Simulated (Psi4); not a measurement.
# BCl2: property calculation

The run: property calculation of BCl2, multiplicity 2. Method and program: M05/cc-pVTZ, UKS (Psi4 1.11).

The geometry comes from this level: PBE0-D4/def2-TZVP.

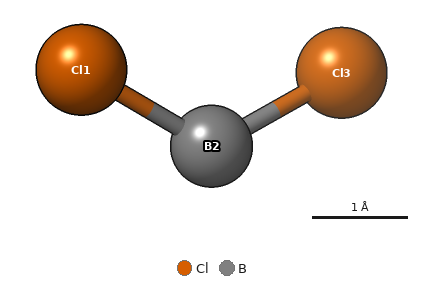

*The input geometry (ball-and-stick view, seen at a tilt; atoms are numbered from 1 in the order of the input).*

Bond lengths as drawn: B–Cl 1.72 Å.

**The input (bcl2.inp)**
```
memory 1.6 GB

molecule m {
  0 2
  Cl     0.371500    -1.525600     0.030000
  B     -0.463900    -0.050300    -0.256900
  Cl     0.081500     1.511100     0.213700
  units angstrom
}

set globals {
  basis     cc-pVTZ
  reference uks
  scf_type  pk
}

e, wfn = energy("m05", return_wfn=True)
oeprop(wfn, "MBIS_CHARGES", "LOWDIN_CHARGES", "QUADRUPOLE", "MULTIPOLE(3)")
```

Run on 1 thread of Intel Xeon (Granite Rapids), 16 GiB of memory available, shared host.

Launched with:
```bash
psi4 bcl2.inp bcl2.out -n 1
```

**Output**
```
Psi4 1.11 release

   => Loading Basis Set <=

    Name: CC-PVTZ
    Role: ORBITAL
    Keyword: BASIS

         ---------------------------------------------------------
                                   SCF
                              UKS Reference
                        1 Threads,   1525 MiB Core
         ---------------------------------------------------------

  ==> Geometry <==

    Molecular point group: cs
    Full point group: Cs

    Geometry (in Angstrom), charge = 0, multiplicity = 2:

       Center              X                  Y                   Z               Mass
    ------------   -----------------  -----------------  -----------------  -----------------
         CL           0.190857587496    -1.519840133222     0.000000000000    34.968852682000
         B           -0.680356305441    -0.037375559361     0.000000000000    11.009305360000
         CL           0.023340184113     1.531607146277     0.000000000000    34.968852682000

  Running in cs symmetry.

  Rotational constants: A =      2.84948  B =      0.10323  C =      0.09963 [cm^-1]
  Rotational constants: A =  85425.26624  B =   3094.90399  C =   2986.69779 [MHz]
  Nuclear repulsion =  102.359078461763858

  Charge       = 0
  Multiplicity = 2
  Electrons    = 39
  Nalpha       = 20
  Nbeta        = 19

  ==> Algorithm <==

  SCF Algorithm Type is PK.
  DIIS enabled.
  MOM disabled.
  Fractional occupation disabled.
  Guess Type is SAD.
  Energy threshold   = 1.00e-06
  Density threshold  = 1.00e-06
  Integral threshold = 1.00e-12

  ==> Primary Basis <==

  Basis Set: CC-PVTZ
    Blend: CC-PVTZ
    Number of shells: 34
    Number of basis functions: 98
    Number of Cartesian functions: 113
    Spherical Harmonics?: true
    Max angular momentum: 3

  ==> DFT Potential <==

   => LibXC <=

    Version 7.1.2

   => Composite Functional: M05 <=

    Deriv               =              1
    GGA                 =           TRUE
    Meta                =           TRUE

    Exchange Hybrid     =           TRUE
    MP2 Hybrid          =          FALSE

   => Exchange Functionals <=

    1.0000   XC_HYB_MGGA_X_M05

   => Exact (HF) Exchange <=

    0.2800               HF

   => Correlation Functionals <=

    1.0000    XC_MGGA_C_M05

   => LibXC Density Thresholds  <==

    XC_MGGA_C_M05:  1.00E-15
    XC_HYB_MGGA_X_M05:  1.00E-15

   => Molecular Quadrature <=

    Radial Scheme          =       TREUTLER
    Pruning Scheme         =           NONE
    Nuclear Scheme         =       TREUTLER

    Blocking Scheme        =         OCTREE
    BS radius alpha        =              1
    Pruning alpha          =              1
    Radial Points          =             75
    Spherical Points       =            302
    Total Points           =          63861
    Total Blocks           =            557
    Max Points             =            255
    Max Functions          =             98
    Weights Tolerance      =       1.00E-15

  ==> Integral Setup <==

  Using in-core PK algorithm.
   Calculation information:
      Number of atoms:                   3
      Number of AO shells:              34
      Number of primitives:            146
      Number of atomic orbitals:       113
      Number of basis functions:        98

      Integral cutoff                 1.00e-12
      Number of threads:                 1

  Performing in-core PK
  Using 23537052 doubles for integral storage.
  We computed 175983 shell quartets total.
  Whereas there are 177310 unique shell quartets.

  ==> DiskJK: Disk-Based J/K Matrices <==

    J tasked:                  Yes
    K tasked:                  Yes
    wK tasked:                  No
    Memory [MiB]:              733
    Schwarz Cutoff:          1E-12

  Cached 100.0% of DFT collocation blocks in 0.402 [GiB].

  Minimum eigenvalue in the overlap matrix is 3.0959841045E-03.
  Reciprocal condition number of the overlap matrix is 7.1928863526E-04.
    Using symmetric orthogonalization.

  ==> Pre-Iterations <==

  SCF Guess: Superposition of Atomic Densities via on-the-fly atomic UHF (no occupation information).

   -------------------------
    Irrep   Nso     Nmo
   -------------------------
     A'        66      66
     A"        32      32
   -------------------------
    Total      98      98
   -------------------------

  ==> Iterations <==

                        Total Energy        Delta E     RMS |[F,P]|

   @UKS iter SAD:  -945.17982208297337   -9.45180e+02   0.00000e+00
   @UKS iter   1:  -945.26644449945832   -8.66224e-02   4.06074e-03 DIIS/ADIIS
   @UKS iter   2:  -945.27341989454862   -6.97540e-03   3.40604e-03 DIIS/ADIIS
   @UKS iter   3:  -945.30551744648585   -3.20976e-02   9.43252e-04 DIIS/ADIIS
   @UKS iter   4:  -945.30802905040900   -2.51160e-03   1.44137e-04 DIIS/ADIIS
   @UKS iter   5:  -945.30808943522902   -6.03848e-05   2.74450e-05 DIIS
   @UKS iter   6:  -945.30809235474089   -2.91951e-06   8.47546e-06 DIIS
   @UKS iter   7:  -945.30809261693560   -2.62195e-07   3.15271e-06 DIIS
   @UKS iter   8:  -945.30809265980565   -4.28701e-08   4.91997e-07 DIIS
  Energy and wave function converged.

  ==> Post-Iterations <==

   Electrons on quadrature grid:
      Nalpha   =   20.0000009101 ; deviation = 9.101e-07
      Nbeta    =   19.0000006914 ; deviation = 6.914e-07
      Ntotal   =   39.0000016015 ; deviation = 1.602e-06

   @Spin Contamination Metric:   1.813563989E-03
   @S^2 Expected:                7.500000000E-01
   @S^2 Observed:                7.518135640E-01
   @S   Expected:                5.000000000E-01
   @S   Observed:                5.000000000E-01

    Orbital Energies [Eh]
    ---------------------

    Alpha Occupied:

       1Ap  -101.669900     2Ap  -101.669892     3Ap    -9.587695
       4Ap    -9.587686     5Ap    -7.295712     6Ap    -7.295704
       1App   -7.290388     2App   -7.290379     7Ap    -7.289276
       8Ap    -7.289267     9Ap    -6.897926    10Ap    -0.904098
      11Ap    -0.873963    12Ap    -0.533470    13Ap    -0.458558
      14Ap    -0.412967     3App   -0.410627     4App   -0.366298
      15Ap    -0.352776    16Ap    -0.219715

    Alpha Virtual:

       5App   -0.057044    17Ap     0.071987    18Ap     0.101180
      19Ap     0.126276    20Ap     0.159304     6App    0.169958
      21Ap     0.176965    22Ap     0.281252    23Ap     0.292749
       7App    0.301166     8App    0.322438    24Ap     0.325801
      25Ap     0.357882    26Ap     0.372838     9App    0.387226
      10App    0.395048    27Ap     0.436961    11App    0.468412
      28Ap     0.498281    12App    0.519462    29Ap     0.605597
      30Ap     0.653066    31Ap     0.664868    32Ap     0.688338
      13App    0.727338    33Ap     0.813527    14App    0.829761
      34Ap     0.937148    35Ap     0.953446    36Ap     1.007910
      15App    1.274409    37Ap     1.317736    38Ap     1.430592
      16App    1.543845    39Ap     1.558801    17App    1.575430
      40Ap     1.622320    41Ap     1.652911    42Ap     1.654426
      18App    1.661109    43Ap     1.753632    19App    1.811680
      20App    1.813163    44Ap     1.832370    45Ap     1.901863
      21App    1.909942    46Ap     1.925693    47Ap     1.926162
      22App    1.942205    23App    2.010474    24App    2.035053
      48Ap     2.045125    49Ap     2.045677    25App    2.051421
      50Ap     2.074959    26App    2.089073    51Ap     2.095196
      52Ap     2.177829    53Ap     2.209207    27App    2.217398
      28App    2.241844    54Ap     2.242087    29App    2.253011
      55Ap     2.253300    56Ap     2.311686    57Ap     2.411574
      30App    2.427889    58Ap     2.489227    59Ap     2.623785
      60Ap     2.891121    31App    2.927114    32App    2.969488
      61Ap     3.039129    62Ap     3.218527    63Ap     3.414224
      64Ap     4.875479    65Ap     5.274494    66Ap     6.220269

    Beta Occupied:

       1Ap  -101.669284     2Ap  -101.669276     3Ap    -9.586893
       4Ap    -9.586883     5Ap    -7.294310     6Ap    -7.294301
       1App   -7.289800     2App   -7.289791     7Ap    -7.287762
       8Ap    -7.287753     9Ap    -6.890915    10Ap    -0.896922
      11Ap    -0.867868    12Ap    -0.518392    13Ap    -0.446855
       3App   -0.406128    14Ap    -0.397475     4App   -0.363770
      15Ap    -0.348236

    Beta Virtual:

      16Ap    -0.094149     5App   -0.039505    17Ap     0.076997
      18Ap     0.114552    19Ap     0.129663    20Ap     0.174919
       6App    0.186694    21Ap     0.219451    22Ap     0.280255
      23Ap     0.296940     7App    0.301624     8App    0.320562
      24Ap     0.329432    25Ap     0.372399    26Ap     0.372880
       9App    0.387800    10App    0.407256    27Ap     0.439466
      11App    0.470662    28Ap     0.501571    12App    0.521981
      29Ap     0.609641    30Ap     0.657868    31Ap     0.664925
      32Ap     0.693452    13App    0.723058    33Ap     0.791974
      14App    0.822397    34Ap     0.926963    35Ap     0.963482
      36Ap     1.010643    15App    1.261473    37Ap     1.317997
      38Ap     1.426175    16App    1.547642    39Ap     1.557116
      17App    1.566866    40Ap     1.628613    41Ap     1.653704
      42Ap     1.677172    18App    1.685373    43Ap     1.800412
      19App    1.832911    20App    1.840547    44Ap     1.842979
      45Ap     1.905654    21App    1.913421    46Ap     1.932419
      47Ap     1.938989    22App    1.954130    23App    2.013083
      24App    2.042831    48Ap     2.049527    49Ap     2.054119
      25App    2.056475    50Ap     2.081444    26App    2.094692
      51Ap     2.104446    52Ap     2.194304    53Ap     2.212172
      27App    2.215723    28App    2.241016    54Ap     2.259708
      55Ap     2.268512    29App    2.272311    56Ap     2.318682
      57Ap     2.418550    30App    2.430970    58Ap     2.492174
      59Ap     2.629366    60Ap     2.894142    31App    2.921542
      32App    2.977796    61Ap     3.047541    62Ap     3.216518
      63Ap     3.419845    64Ap     4.880943    65Ap     5.278396
      66Ap     6.211150

    Final Occupation by Irrep:
             Ap   App
    DOCC [    15,    4 ]
    SOCC [     1,    0 ]
    NA   [    16,    4 ]
    NB   [    15,    4 ]

  @UKS Final Energy:  -945.30809265980565

   => Energetics <=

    Nuclear Repulsion Energy =            102.3590784617638576
    One-Electron Energy =               -1507.2121746321413411
    Two-Electron Energy =                 503.5904243621137653
    DFT Exchange-Correlation Energy =     -44.0454208515418912
    Empirical Dispersion Energy =           0.0000000000000000
    VV10 Nonlocal Energy =                  0.0000000000000000
    Total Energy =                       -945.3080926598056521

  UHF NO Occupations:
  HONO-2 :    4App 1.9997986
  HONO-1 :   15 Ap 1.9994963
  HONO-0 :   16 Ap 1.0000000
  LUNO+0 :   17 Ap 0.0005037
  LUNO+1 :    5App 0.0002014
  LUNO+2 :   18 Ap 0.0001347
  LUNO+3 :   19 Ap 0.0000388

Computation Completed

Properties will be evaluated at   0.000000,   0.000000,   0.000000 [a0]

Properties computed using the SCF density matrix

 Multipole Moments:

 ------------------------------------------------------------------------------------
     Multipole            Electronic (a.u.)      Nuclear  (a.u.)        Total (a.u.)
 ------------------------------------------------------------------------------------

 L = 1.  Multiply by 2.5417464519 to convert [e a0] to [Debye]
 Dipole X            :         -0.3060737            0.4527417            0.1466680
 Dipole Y            :         -0.0169264            0.0248715            0.0079451
 Dipole Z            :          0.0000000            0.0000000            0.0000000
 Magnitude           :                                                    0.1468831

 ------------------------------------------------------------------------------------

	total time  =          9 seconds =       0.15 minutes

Properties will be evaluated at   0.000000,   0.000000,   0.000000 [a0]
OEProp: No title given, name of density matrix used for the following properties is 'SCF alpha density'

 Multipole Moments:

 ------------------------------------------------------------------------------------
     Multipole            Electronic (a.u.)      Nuclear  (a.u.)        Total (a.u.)
 ------------------------------------------------------------------------------------

 L = 1.  Multiply by 2.5417464519 to convert [e a0] to [Debye]
 Dipole X            :         -0.3060737            0.4527417            0.1466680
 Dipole Y            :         -0.0169264            0.0248715            0.0079451
 Dipole Z            :          0.0000000            0.0000000            0.0000000
 Magnitude           :                                                    0.1468831

 L = 2.  Multiply by 1.3450342976 to convert [e a0^2] to [Debye ang]
 Quadrupole XX       :        -33.9953013           10.5094189          -23.4858824
 Quadrupole XY       :         14.9107053          -14.9855522           -0.0748468
 Quadrupole XZ       :          0.0000000            0.0000000            0.0000000
 Quadrupole YY       :       -304.7926759          282.6657469          -22.1269290
 Quadrupole YZ       :          0.0000000            0.0000000            0.0000000
 Quadrupole ZZ       :        -22.0983853            0.0000000          -22.0983853
 Traceless XX        :         86.3001529          -87.2156364           -0.9154835
 Traceless YY        :       -184.4972218          184.9406916            0.4434699
 Traceless ZZ        :         98.1970689          -97.7250553            0.4720136

 L = 3.  Multiply by 0.7117614979 to convert [e a0^3] to [Debye ang^2]
 Octupole XXX        :         20.7954348           -9.8271098           10.9683250
 Octupole XXY        :          6.7849954           -6.8393257           -0.0543302
 Octupole XXZ        :          0.0000000            0.0000000            0.0000000
 Octupole XYY        :        -50.8700952           56.8258923            5.9557971
 Octupole XYZ        :          0.0000000            0.0000000            0.0000000
 Octupole XZZ        :          2.0280283            0.0000000            2.0280283
 Octupole YYY        :         -8.4436167            9.4255294            0.9819126
 Octupole YYZ        :          0.0000000            0.0000000            0.0000000
 Octupole YZZ        :          0.1110044            0.0000000            0.1110044
 Octupole ZZZ        :          0.0000000            0.0000000            0.0000000

 ------------------------------------------------------------------------------------

 Multipole Moments:

 ------------------------------------------------------------------------------------
     Multipole            Electronic (a.u.)      Nuclear  (a.u.)        Total (a.u.)
 ------------------------------------------------------------------------------------

 L = 1.  Multiply by 2.5417464519 to convert [e a0] to [Debye]
 Dipole X            :         -0.3060737            0.4527417            0.1466680
 Dipole Y            :         -0.0169264            0.0248715            0.0079451
 Dipole Z            :          0.0000000            0.0000000            0.0000000
 Magnitude           :                                                    0.1468831

 L = 2.  Multiply by 1.3450342976 to convert [e a0^2] to [Debye ang]
 Quadrupole XX       :        -33.9953013           10.5094189          -23.4858824
 Quadrupole XY       :         14.9107053          -14.9855522           -0.0748468
 Quadrupole XZ       :          0.0000000            0.0000000            0.0000000
 Quadrupole YY       :       -304.7926759          282.6657469          -22.1269290
 Quadrupole YZ       :          0.0000000            0.0000000            0.0000000
 Quadrupole ZZ       :        -22.0983853            0.0000000          -22.0983853
 Traceless XX        :         86.3001529          -87.2156364           -0.9154835
 Traceless YY        :       -184.4972218          184.9406916            0.4434699
 Traceless ZZ        :         98.1970689          -97.7250553            0.4720136

 ------------------------------------------------------------------------------------
  Lowdin Charges: (a.u.)
   Center  Symbol    Alpha    Beta     Spin     Total
       1    CL     8.28036  8.17938  0.10098  0.54026
       2     B     3.43924  2.64120  0.79804 -1.08044
       3    CL     8.28040  8.17942  0.10098  0.54018

  Total alpha = 20.00000, Total beta = 19.00000, Total charge = -0.00000
  ==> Computing MBIS Charges <==

  Electron Count from Grid (Expected Number): 39.00000 (39.00000)
  Difference:  0.00000

  MBIS Charges: (a.u.)
   Center  Symbol  Z      Pop.       Charge
      1      CL   17   17.118105   -0.118105
      2       B    5    4.763757    0.236243
      3      CL   17   17.118140   -0.118140

  MBIS Dipoles: [e a0]
   Center  Symbol  Z        X           Y           Z
      1      CL   17    0.174946   -0.245993   -0.000000
      2       B    5    0.176303    0.009683   -0.000000
      3      CL   17    0.146961    0.263668    0.000000

  MBIS Quadrupoles: [e a0^2]
   Center  Symbol  Z      XX        XY        XZ        YY        YZ        ZZ
      1      CL   17   -9.3632    0.0039    0.0000   -9.2000    0.0000   -9.1164
      2       B    5   -4.8229   -0.0068   -0.0000   -4.6992    0.0000   -3.8655
      3      CL   17   -9.3605   -0.0216   -0.0000   -9.2029   -0.0000   -9.1165

  MBIS Octupoles: [e a0^3]
   Center  Symbol  Z      XXX       XXY       XXZ       XYY       XYZ       XZZ       YYY       YYZ       YZZ       ZZZ
      1      CL   17    1.0424   -0.6060   -0.0000    0.5990   -0.0000    0.2347   -1.5321   -0.0000   -0.2473    0.0000
      2       B    5    1.4110    0.1026    0.0000   -0.2229   -0.0000    0.3075   -0.0374   -0.0000    0.0169   -0.0000
      3      CL   17    0.8465    0.5830   -0.0000    0.5510    0.0000    0.2062    1.7221   -0.0000    0.2715    0.0000

  MBIS Radial Moments:
   Center  Symbol  Z      [a0^2]      [a0^3]      [a0^4]
      1      CL   17   27.679588   64.590214   182.036409
      2       B    5   13.387631   38.141568   129.244958
      3      CL   17   27.679928   64.591355   182.040547

  MBIS Valence Widths: [a0]
   Center  Symbol  Z     Width
      1      CL   17    0.517279
      2       B    5    0.609856
      3      CL   17    0.517282

  MBIS Valence Charges: (a.u.)
   Center  Symbol  Z     Charge
      1      CL   17   -8.574339
      2       B    5   -3.052896
      3      CL   17   -8.574362

    Psi4 run time: 0:00:09.89
```

**Results in brief**

```json
{"quantity": "outcome", "value": "converged"}
{"quantity": "total energy", "value": "−945.308093 hartree"}
{"quantity": "basis functions", "value": "98"}
{"quantity": "⟨S²⟩", "value": "0.752"}
{"quantity": "dipole moment", "value": "0.37 D"}
{"quantity": "wall time", "value": "11 s"}
{"quantity": "peak memory", "value": "0.97 GiB"}
```
